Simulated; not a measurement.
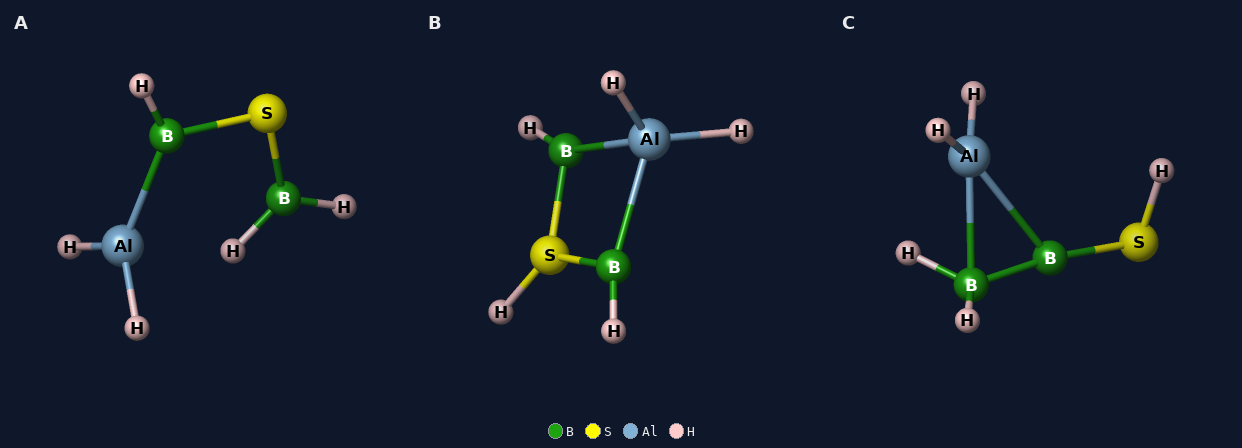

3 stationary structures of one formula. Geometries: PBE0-D4/def2-TZVP. Electronic energies: PBE-D4/def2-TZVPP, without zero-point energy. No frequency run is at hand to confirm each as a minimum. Each is one conformer, not always the lowest.

Rank them by energy, lowest first.

A is lowest; C lies 28.8 kJ/mol above it, B lies 217.1 kJ/mol above it.

Timing: 3 timed runs behind this (PBE-D4/def2-TZVPP; inputs of 9 atoms) took 2.7 to 2.9 s of wall time each, on 2 threads of Arm Neoverse V1. The hosts were shared, and the program was a development build.
